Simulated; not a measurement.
# Zr2AuO3: a trial structure relaxed, part 3 of 4

Aim: relax Zr2AuO3 from this start, CsAu3S2 type (P-3m1, No. 164), and see where it ends.

DFT PBE, scalar-relativistic, plane waves, PAW. The steps go on from the part before.

## 4. A loose first relaxation

input.yaml reads:

```yaml
crystal:
  lattice:
    - [5.5847741359, 0.0, 0.0]
    - [-2.792387068, 4.8365562761, 0.0]
    - [0.0, 0.0, 2.9944105307]
  atoms:
    - { symbol: Zr, position: [0.6666666667, 0.3333333333, 0.5] }
    - { symbol: Zr, position: [0.3333333333, 0.6666666667, 0.5] }
    - { symbol: Au, position: [0.0, 0.0, 0.5] }
    - { symbol: O, position: [0.5, 0.0, 0.0] }
    - { symbol: O, position: [0.0, 0.5, 0.0] }
    - { symbol: O, position: [0.5, 0.5, 0.0] }
basis:
  ecutwfc: 420
kpoints:
  mp_grid: { grid: [6, 6, 6] }
hamiltonian:
  xc: pbe
scf:
  occupations: { method: gaussian, width: 0.1 }
  lower_state_search: "off"
output:
  forces: true
  stress: true
  eigenvalues: true
relax:
  adjacent_minimum: "off"
  f_tol: 0.04
  max_steps: 70
  cell: { stress_tol: 0.4 }
```

Started as:

```
dft run input.yaml --threads 1 --pin off --max-ram 2560MiB --backend cpu --events-out ev --progress --plain --runs-dir out
```

The program printed:

```text
Warning: RAYON_NUM_THREADS=1 ignored (pool sized by the plan → 1); use --threads N
Engine: dft, x86_64-unknown-linux-gnu
Pseudopotentials: kind: paw
Pseudopotential: Zr, paw, valence charge 12, recommended cutoff 420 eV (normal), Zr.paw
Pseudopotential: Au, paw, valence charge 19, recommended cutoff 420 eV (normal), Au.paw
Pseudopotential: O, paw, valence charge 6, recommended cutoff 420 eV (normal), O.paw
Functional definition: PBE
  parameter kappa = 0.804
  parameter beta = 0.06672455060314922
  exchange = pbe_x(kappa = kappa, mu = beta*pi^2/3)
  correlation = pbe_c(beta = beta)
Crystal: 6 atoms, lattice volume = 80.882 Å³
Basis set: ecut = 420 eV, 1559 PW (Γ), exchange–correlation on 80×80×48 points (8 copies of the dense FFT grid, shifted against one another)
Bands: 37, of which v1, the nominal top of the filled ones, is band 31 counted from 1 (30 counted from 0)
Symmetry: 24 space group operations
Space group: P6/mmm (ITA 191), of the structure as read, at distance tolerance 4.3e-5 Å
k-points: 28 of 216
Non-local potential: Zr, projectors of the file, l = 0: 3, l = 1: 2, l = 2: 2, l = 3: 2
Non-local potential: Au, projectors of the file, l = 0: 3, l = 1: 2, l = 2: 2, l = 3: 1
Non-local potential: O, projectors of the file, l = 0: 2, l = 1: 2, l = 2: 1
PAW form: soft (Blöchl's): semilocal exchange-correlation on the pseudo side does not see the compensation charge
PAW one-centre angular grid: Zr, 590 points (default); XC on 64 Gauss nodes
PAW one-centre angular grid: Au, 590 points (default); XC on 64 Gauss nodes
PAW one-centre angular grid: O, 110 points (default); XC on 64 Gauss nodes
Initial density: superposition of atomic densities (neutral atoms: chi_scale 0, normalization atom), corrected by the library's trained network
Initial wavefunctions: pseudopotential atomic-orbital guess
Functional: x = pbe(κ = 0.804, μ = 0.2195149727645171), c = pbe(β = 0.06672455060314922)
SCF iter   1: F=—  HF=-23226.047790 eV  |F-HF|=—  |Δ(HF+E_count)|=         —  Δρ=9.29e-3  dr2=9.43e-2  ethr=1.77e-3  ⟨swp⟩=5.0  Hψ=3595  notcnv=0
preconditioner: auto → Resta (q_TF=auto, 2.603 Å⁻¹)  ε∞=8.2  [insulator: Δε(μ)=0.148 eV  Ē_g=9.336 eV  σ=0.100 eV  W_gap=0.62  n_scr=32 (ndim 8)  ℏωp=25.1 eV  f_vac=0.000  D(μ)=1.17/eV (n_scr^D=6)  ε∞_Penn≈8.2]
SCF iter   2: F=—  HF=-23226.028411 eV  |F-HF|=—  |Δ(HF+E_count)|=   1.94e-2  Δρ=4.13e-3  dr2=1.45e-2  ethr=1.55e-4  ⟨swp⟩=1.8  Hψ=1437  notcnv=0
preconditioner: auto → Kerker (q_TF=auto, 2.603 Å⁻¹)  [metal: Δε(μ)=0.031 eV  Ē_g=9.244 eV  σ=0.100 eV  W_gap=0.17  n_scr=32 (ndim 8)  ℏωp=25.1 eV  f_vac=0.000  D(μ)=1.53/eV (n_scr^D=6)]
SCF iter   3: F=—  HF=-23226.025016 eV  |F-HF|=—  |Δ(HF+E_count)|=   3.40e-3  Δρ=1.80e-3  dr2=3.68e-3  ethr=2.38e-5  ⟨swp⟩=2.8  Hψ=1635  notcnv=0
SCF iter   4: F=—  HF=-23226.024057 eV  |F-HF|=—  |Δ(HF+E_count)|=   9.58e-4  Δρ=5.85e-4  dr2=2.88e-4  ethr=6.03e-6  ⟨swp⟩=2.1  Hψ=1462  notcnv=0
SCF iter   5: F=—  HF=-23226.024014 eV  |F-HF|=—  |Δ(HF+E_count)|=   4.28e-5  Δρ=2.55e-4  dr2=4.73e-5  ethr=4.72e-7  ⟨swp⟩=2.0  Hψ=1431  notcnv=0
SCF iter   6: F=—  HF=-23226.024052 eV  |F-HF|=—  |Δ(HF+E_count)|=   3.73e-5  Δρ=6.85e-5  dr2=4.11e-6  ethr=7.76e-8  ⟨swp⟩=2.6  Hψ=1626  notcnv=0  defer=3
SCF iter   7: F=—  HF=-23226.024053 eV  |F-HF|=—  |Δ(HF+E_count)|=   1.47e-6  Δρ=2.12e-5  dr2=4.25e-7  ethr=6.74e-9  ⟨swp⟩=2.0  Hψ=1348  notcnv=0  defer=4
SCF iter   8: F=-23226.024053 eV  HF=-23226.024053 eV  |F-HF|=2.97e-8  |Δ(HF+E_count)|=   7.97e-9  Δρ=5.78e-6  dr2=4.27e-8  ethr=1.64e-10  ⟨swp⟩=8.7  Hψ=3804  notcnv=0
SCF 1 converged in 8 iterations: F = -23226.024053 eV  dr2 = 4.27e-8
relax step   1: F+E_penalty+E_count = -23226.02405304 eV  Δ(F+E_penalty+E_count) = +0.000e0 eV  max|allowed force component| = 4.240e-18 eV/Å  Δτ_max = 0.0000 Å  P = -0.379 GPa  Ω = 80.882 Å³  (8 SCF iters, dr2 threshold 1.00e-7 eV, accepted)
Crystal: 6 atoms, lattice volume = 82.234 Å³
Basis set: ecut = 420 eV, 1629 PW (Γ), exchange–correlation on 80×80×48 points (8 copies of the dense FFT grid, shifted against one another)
Initial density: handed on by an earlier stage of this run
Initial wavefunctions: those handed on with the density
iter 1 solved again at ethr=1.47e-4 eV; its pass at ethr=3.10e-3 eV (dr2=8.99e-2 eV) is discarded
SCF iter   1: F=—  HF=-23226.084289 eV  |F-HF|=—  |Δ(HF+E_count)|=         —  Δρ=1.10e-2  dr2=9.13e-2  ethr=1.47e-4  ⟨swp⟩=1.1  Hψ=5081  notcnv=0
preconditioner: auto → Resta (q_TF=auto, 2.596 Å⁻¹)  ε∞=8.2  [insulator: Δε(μ)=0.217 eV  Ē_g=9.282 eV  σ=0.100 eV  W_gap=0.55  n_scr=32 (ndim 8)  ℏωp=24.9 eV  f_vac=0.000  D(μ)=0.63/eV (n_scr^D=0)  ε∞_Penn≈8.2]
SCF iter   2: F=—  HF=-23226.065889 eV  |F-HF|=—  |Δ(HF+E_count)|=   1.84e-2  Δρ=6.07e-3  dr2=3.03e-2  ethr=1.47e-4  ⟨swp⟩=1.3  Hψ=1048  notcnv=0
SCF iter   3: F=—  HF=-23226.057171 eV  |F-HF|=—  |Δ(HF+E_count)|=   8.72e-3  Δρ=1.49e-3  dr2=2.19e-3  ethr=4.97e-5  ⟨swp⟩=2.2  Hψ=1551  notcnv=0
SCF iter   4: F=—  HF=-23226.056806 eV  |F-HF|=—  |Δ(HF+E_count)|=   3.65e-4  Δρ=6.40e-4  dr2=2.23e-4  ethr=3.59e-6  ⟨swp⟩=2.0  Hψ=1543  notcnv=0
SCF iter   5: F=—  HF=-23226.056830 eV  |F-HF|=—  |Δ(HF+E_count)|=   2.47e-5  Δρ=2.54e-4  dr2=5.39e-5  ethr=3.65e-7  ⟨swp⟩=2.0  Hψ=1549  notcnv=0
SCF iter   6: F=—  HF=-23226.056824 eV  |F-HF|=—  |Δ(HF+E_count)|=   6.07e-6  Δρ=5.80e-5  dr2=1.86e-6  ethr=8.84e-8  ⟨swp⟩=2.0  Hψ=1494  notcnv=0
SCF iter   7: F=-23226.056825 eV  HF=-23226.056825 eV  |F-HF|=7.31e-8  |Δ(HF+E_count)|=   6.93e-7  Δρ=1.38e-5  dr2=1.87e-7  ethr=9.84e-10  ⟨swp⟩=6.2  Hψ=4050  notcnv=0
SCF 2 converged in 7 iterations: F = -23226.056825 eV  dr2 = 1.87e-7
relax step   2: F+E_penalty+E_count = -23226.05682501 eV  Δ(F+E_penalty+E_count) = -3.277e-2 eV  max|allowed force component| = 3.431e-17 eV/Å  Δτ_max = 0.0000 Å  P = -0.796 GPa  Ω = 82.234 Å³  energy of the carried Pulay correction = -4.698e-3 eV  (7 SCF iters, dr2 threshold 6.00e-7 eV, accepted)
Crystal: 6 atoms, lattice volume = 81.475 Å³
Basis set: ecut = 420 eV, 1605 PW (Γ), exchange–correlation on 80×80×48 points (8 copies of the dense FFT grid, shifted against one another)
iter 1 solved again at ethr=1.61e-5 eV; its pass at ethr=3.10e-3 eV (dr2=9.82e-3 eV) is discarded
SCF iter   1: F=—  HF=-23226.074829 eV  |F-HF|=—  |Δ(HF+E_count)|=         —  Δρ=3.69e-3  dr2=9.57e-3  ethr=1.61e-5  ⟨swp⟩=1.2  Hψ=4808  notcnv=0
preconditioner: auto → Kerker (q_TF=auto, 2.600 Å⁻¹)  [metal: Δε(μ)=0.070 eV  Ē_g=9.320 eV  σ=0.100 eV  W_gap=0.36  n_scr=32 (ndim 8)  ℏωp=25.0 eV  f_vac=0.000  D(μ)=1.84/eV (n_scr^D=6)]
SCF iter   2: F=—  HF=-23226.073127 eV  |F-HF|=—  |Δ(HF+E_count)|=   1.70e-3  Δρ=2.02e-3  dr2=3.40e-3  ethr=1.57e-5  ⟨swp⟩=1.1  Hψ=1039  notcnv=0
SCF iter   3: F=—  HF=-23226.072210 eV  |F-HF|=—  |Δ(HF+E_count)|=   9.17e-4  Δρ=4.13e-4  dr2=2.12e-4  ethr=5.57e-6  ⟨swp⟩=2.2  Hψ=1565  notcnv=0
SCF iter   4: F=—  HF=-23226.072210 eV  |F-HF|=—  |Δ(HF+E_count)|=   6.94e-9  Δρ=2.17e-4  dr2=3.18e-5  ethr=3.47e-7  ⟨swp⟩=2.5  Hψ=1635  notcnv=0
SCF iter   5: F=—  HF=-23226.072206 eV  |F-HF|=—  |Δ(HF+E_count)|=   3.48e-6  Δρ=7.98e-5  dr2=4.74e-6  ethr=5.21e-8  ⟨swp⟩=2.0  Hψ=1539  notcnv=0
SCF iter   6: F=-23226.072206 eV  HF=-23226.072206 eV  |F-HF|=1.12e-7  |Δ(HF+E_count)|=   6.35e-7  Δρ=2.98e-5  dr2=4.95e-7  ethr=9.84e-10  ⟨swp⟩=3.3  Hψ=4041  notcnv=0
SCF 3 converged in 6 iterations: F = -23226.072206 eV  dr2 = 4.95e-7
relax step   3: F+E_penalty+E_count = -23226.07220562 eV  Δ(F+E_penalty+E_count) = -1.538e-2 eV  max|allowed force component| = 2.313e-17 eV/Å  Δτ_max = 0.0000 Å  P = +0.083 GPa  Ω = 81.475 Å³  energy of the carried Pulay correction = -2.330e-3 eV  (6 SCF iters, dr2 threshold 6.00e-7 eV, accepted)
Crystal: 6 atoms, lattice volume = 81.364 Å³
iter 1 solved again at ethr=5.13e-6 eV; its pass at ethr=3.10e-3 eV (dr2=3.13e-3 eV) is discarded
SCF iter   1: F=—  HF=-23226.074762 eV  |F-HF|=—  |Δ(HF+E_count)|=         —  Δρ=1.84e-3  dr2=3.15e-3  ethr=5.13e-6  ⟨swp⟩=1.5  Hψ=4710  notcnv=0
preconditioner: auto → Kerker (q_TF=auto, 2.600 Å⁻¹)  [metal: Δε(μ)=0.066 eV  Ē_g=9.311 eV  σ=0.100 eV  W_gap=0.36  n_scr=32 (ndim 8)  ℏωp=25.0 eV  f_vac=0.000  D(μ)=1.71/eV (n_scr^D=6)]
SCF iter   2: F=—  HF=-23226.074254 eV  |F-HF|=—  |Δ(HF+E_count)|=   5.07e-4  Δρ=9.06e-4  dr2=8.52e-4  ethr=5.13e-6  ⟨swp⟩=1.3  Hψ=1046  notcnv=0
SCF iter   3: F=—  HF=-23226.074039 eV  |F-HF|=—  |Δ(HF+E_count)|=   2.15e-4  Δρ=3.05e-4  dr2=1.51e-4  ethr=1.40e-6  ⟨swp⟩=2.4  Hψ=1720  notcnv=0
SCF iter   4: F=—  HF=-23226.074040 eV  |F-HF|=—  |Δ(HF+E_count)|=   7.71e-7  Δρ=1.41e-4  dr2=1.48e-5  ethr=2.47e-7  ⟨swp⟩=2.0  Hψ=1436  notcnv=0
SCF iter   5: F=—  HF=-23226.074038 eV  |F-HF|=—  |Δ(HF+E_count)|=   2.36e-6  Δρ=6.69e-5  dr2=3.68e-6  ethr=2.42e-8  ⟨swp⟩=2.0  Hψ=1504  notcnv=0
SCF iter   6: F=-23226.074037 eV  HF=-23226.074037 eV  |F-HF|=2.18e-8  |Δ(HF+E_count)|=   6.69e-7  Δρ=1.56e-5  dr2=1.78e-7  ethr=9.84e-10  ⟨swp⟩=3.1  Hψ=4126  notcnv=0
SCF 4 converged in 6 iterations: F = -23226.074037 eV  dr2 = 1.78e-7
relax step   4: F+E_penalty+E_count = -23226.07403703 eV  Δ(F+E_penalty+E_count) = -1.831e-3 eV  max|allowed force component| = 3.200e-17 eV/Å  Δτ_max = 0.0000 Å  P = -0.004 GPa  Ω = 81.364 Å³  energy of the carried Pulay correction = -1.906e-3 eV  (6 SCF iters, dr2 threshold 6.00e-7 eV, accepted)
Basis set: ecut = 420 eV, 1605 PW (Γ), exchange–correlation on 80×80×40 points (8 copies of the dense FFT grid, shifted against one another)
Initial wavefunctions: pseudopotential atomic-orbital guess (no wavefunctions were taken with the density)
iter 1 solved again at ethr=3.38e-8 eV; its pass at ethr=3.10e-3 eV (dr2=2.06e-5 eV) is discarded
SCF iter   1: F=—  HF=-23226.077621 eV  |F-HF|=—  |Δ(HF+E_count)|=         —  Δρ=2.38e-4  dr2=4.42e-6  ethr=3.38e-8  ⟨swp⟩=4.0  Hψ=6680  notcnv=0
preconditioner: auto → Kerker (q_TF=auto, 2.600 Å⁻¹)  [metal: Δε(μ)=0.069 eV  Ē_g=9.306 eV  σ=0.100 eV  W_gap=0.37  n_scr=32 (ndim 8)  ℏωp=25.0 eV  f_vac=0.000  D(μ)=1.69/eV (n_scr^D=6)]
SCF iter   2: F=—  HF=-23226.077703 eV  |F-HF|=—  |Δ(HF+E_count)|=   8.28e-5  Δρ=1.22e-4  dr2=1.24e-6  ethr=7.25e-9  ⟨swp⟩=2.0  Hψ=1377  notcnv=0
SCF iter   3: F=—  HF=-23226.077732 eV  |F-HF|=—  |Δ(HF+E_count)|=   2.87e-5  Δρ=2.79e-5  dr2=1.63e-7  ethr=2.03e-9  ⟨swp⟩=2.0  Hψ=1547  notcnv=0
SCF iter   4: F=—  HF=-23226.077733 eV  |F-HF|=—  |Δ(HF+E_count)|=   8.19e-7  Δρ=3.29e-6  dr2=9.84e-9  ethr=2.67e-10  ⟨swp⟩=2.0  Hψ=1529  notcnv=0
SCF iter   5: F=-23226.077733 eV  HF=-23226.077733 eV  |F-HF|=2.18e-11  |Δ(HF+E_count)|=   1.10e-8  Δρ=7.15e-7  dr2=5.08e-10  ethr=6.30e-12  ⟨swp⟩=4.2  Hψ=3417  notcnv=0
SCF 5 converged in 5 iterations: F = -23226.077733 eV  dr2 = 5.08e-10
relax step   5: F+E_penalty+E_count = -23226.07773277 eV  Δ(F+E_penalty+E_count) = -3.696e-3 eV  max|allowed force component| = 3.739e-17 eV/Å  Δτ_max = 0.0000 Å  P = +0.056 GPa  Ω = 81.364 Å³  stress off target by 1.34e-1 GPa  SCF on the basis re-selected at this cell (its energy is not comparable with the rows above)  (5 SCF iters)
basis re-selected at this cell: Δ(F+E_penalty+E_count) = -3.696e-3 eV, ΔP = +0.060 GPa vs the last step (what re-selecting the basis moved, of the pressure what is left beyond the Pulay correction that the steps carried, after the strain that the cell walked since its last selection, with what the two solves' SCF thresholds leave and, on support functions, any second-order correction that the steps lacked; it is no measure of the basis error at this ecutwfc). The dense FFT grid was sized anew with the basis: this SCF ran on 40×40×20 points, the steps before it on 40×40×24, so part of this shift can come from that change (see relax.cell in the input reference). This SCF's stress stands 1.34e-1 GPa from its target on what of the cell is left free (relax.cell.stress_tol is 4.00e-1 GPa) and its largest allowed force component is 3.74e-17 eV/Å (relax.f_tol is 4.00e-2 eV/Å): within both
SCF converged after 5 iterations
Free energy (F): -23226.077733 eV
Harris-Foulkes:  -23226.077733 eV  (|F-HF|=2.18e-11)
Internal energy: -23226.069290 eV  (E = F + TS)
E sigma→0 (E₀):  -23226.073511 eV
Entropy (-TS):   -0.008443 eV (-1.407 meV/atom)
Fermi energy:    15.394854 eV
--- Per-component energies (eV) ---
  E_band       = -433.791305
  E_kinetic    = 1802.902830
  E_local      = -4115.321944  (includes V_loc(G=0)·N_el)
  E_nonlocal   = 371.016974
  E_hartree    = 1539.848628
  E_xc         = -776.241300
  E_vxc        = -944.234797  (∫ρ·V_xc dr)
  E_paw        = -16087.171868  (= ΣΔE_a)
  E_vpaw       = -627.860923  (= ΣTr[D̂ρ^β])
  E_aug_tail   = 0.008950  (compensation charges beyond the density's cutoff)
  E_ewald      = -5961.111559
  E_smearing   = -0.008443  (= −TS)
  E_closure    = 0.000000  (closes the sum)
  Σ components = -23226.077733   (vs F -23226.077733, Δ=0.00e0)
--- Forces (eV/Å), atoms counted from 1 ---
  atom   1  Zr     0.00000000    -0.00000000    -0.00000000
  atom   2  Zr    -0.00000000     0.00000000     0.00000000
  atom   3  Au     0.00000000    -0.00000000     0.00000000
  atom   4  O     -0.00000000     0.00000000     0.00000000
  atom   5  O      0.00000000    -0.00000000     0.00000000
  atom   6  O      0.00000000     0.00000000     0.00000000
  max |Σ_I F_I| component: 1.16e-17 eV/Å
--- Stress (GPa, compression-positive) ---
        0.134370       0.000000      -0.000000
        0.000000       0.134370       0.000000
       -0.000000       0.000000      -0.100658
  P = ⅓ Tr σ = 0.0560 GPa (0.560 kbar)
--- Band table (eV; the first three rows and the last of 28) ---
  k-point 0: bands = ["-89.7336", "-41.2121", "-41.2121", "-41.0553", "-35.3739", "-35.3045", "-13.8962", "-13.8962", "-13.3129", "-13.3129", "-12.7840", "-12.6679", "-5.3466", "-3.9831", "-3.9831", "6.5107", "8.7187", "8.7187", "9.1264", "9.1264", "10.0164", "10.2597", "10.2597", "10.6481", "10.7889", "11.2631", "11.3610", "11.3610", "12.5685", "12.5685", "13.6542", "16.1303", "16.1303", "16.9476", "17.5607", "17.5607", "17.6672"]
  k-point 1: bands = ["-89.7327", "-41.2100", "-41.2100", "-41.0799", "-35.3369", "-35.2695", "-13.7975", "-13.7975", "-13.2660", "-13.2660", "-13.2369", "-13.0072", "-4.8926", "-4.1841", "-4.1841", "7.3003", "8.6466", "8.6466", "8.8776", "8.8776", "9.2803", "9.8085", "9.8085", "10.8708", "11.3663", "11.4423", "11.4423", "11.7546", "12.3411", "12.3411", "14.5501", "16.8227", "16.8227", "16.9874", "16.9874", "17.4071", "18.5921"]
  k-point 2: bands = ["-89.7311", "-41.2060", "-41.2060", "-41.1287", "-35.2617", "-35.1986", "-14.0240", "-13.6377", "-13.5882", "-13.5882", "-13.1703", "-13.1703", "-4.6020", "-4.6020", "-4.0649", "7.8188", "7.8670", "7.8670", "8.5610", "8.5610", "8.8704", "9.9271", "9.9271", "11.5846", "11.6120", "11.6120", "12.0329", "12.0329", "12.1409", "13.5344", "15.6480", "15.6480", "17.0709", "17.8157", "17.8157", "18.2672", "18.2672"]
  k-point 27: bands = ["-89.7303", "-41.2039", "-41.2039", "-41.1530", "-35.1931", "-35.1931", "-14.1631", "-14.1631", "-13.5067", "-13.3009", "-13.3009", "-13.0904", "-4.8285", "-4.2543", "-4.2543", "7.9106", "7.9106", "8.0966", "8.4389", "8.6134", "8.6134", "9.5395", "10.4600", "10.4600", "11.4974", "11.6554", "11.6554", "11.7380", "11.7380", "15.5223", "16.3015", "16.3015", "17.6070", "18.4474", "18.6630", "18.6630", "18.8813"]
--- Relaxed structure (4 steps of the walk, 4 accepted, 1 SCFs on fresh bases) ---
  F+E_penalty+E_count = -23226.07773277 eV   max|allowed force component| = 3.739e-17 eV/Å   (the final SCF, on the basis selected at the relaxed cell)
  cell:  # Å, volume = 81.3638 Å³
    - [5.670817978540378, 2.931237977357891e-11, 4.773014381438489e-30]
    - [-2.8354089892955736, 4.911072429638829, 7.995860228712297e-19]
    - [3.1115554550441484e-34, 4.950399975552419e-19, 2.921522518454173]
  atoms:
    - { symbol: Zr, position: [0.6666666666666666, 0.3333333333333332, 0.49999999999999994] }
    - { symbol: Zr, position: [0.33333333333333326, 0.6666666666666666, 0.49999999999999994] }
    - { symbol: Au, position: [-1.8958372890061853e-34, -1.8055593228630336e-35, 0.49999999999999994] }
    - { symbol: O, position: [0.49999999999999994, 4.0389678347315804e-28, -3.419658656617998e-37] }
    - { symbol: O, position: [-6.89699506176607e-39, 0.49999999999999994, 0.0] }
    - { symbol: O, position: [0.49999999999999994, 0.5, 2.407412430484045e-35] }
```

It took 13 s on 1 thread of Intel Xeon 6975P-C (Granite Rapids), shared host; peak memory 0.46 GiB.

The steps of the relaxation:

```csv
step,energy from step 1 (eV/cell),largest force component (eV/Å),pressure (GPa),volume (Å³)
1,0.0000,0.0000,-0.38,80.88
2,-0.0328,0.0000,-0.80,82.23
3,-0.0482,0.0000,0.08,81.48
4,-0.0500,0.0000,0.00,81.36
5,-0.0537,0.0000,0.06,81.36
```

Step 1 is the start. Step 5 repeats the geometry before it on a plane-wave basis chosen anew for that cell, so its energy need not be comparable with the rows above.

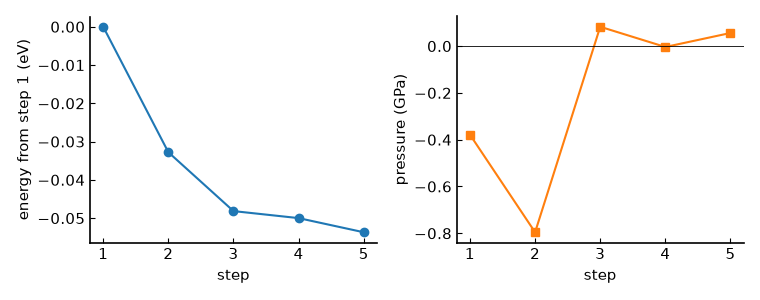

Energy and pressure along the relaxation.

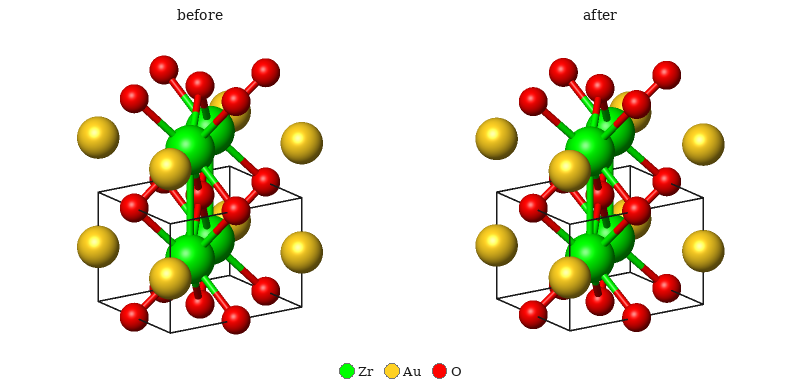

The structure before (left) and after (right) the relaxation, drawn at the same scale.

|  | before | after | change |
| --- | --- | --- | --- |
| a (Å) | 5.585 | 5.671 | +1.5 % |
| b (Å) | 5.585 | 5.671 | +1.5 % |
| c (Å) | 2.994 | 2.922 | -2.4 % |
| volume (Å³/atom) | 13.48 | 13.56 | +0.6 % |
| shortest distance (Å) | 2.200 | 2.194 | -0.3 % |
| space group (0.01 Å) | P6/mmm | P6/mmm | same |

Forces and stress were held to the start's 24 operations: a distortion of lower symmetry was not tested.

(Part 3 of 4 ends here.)
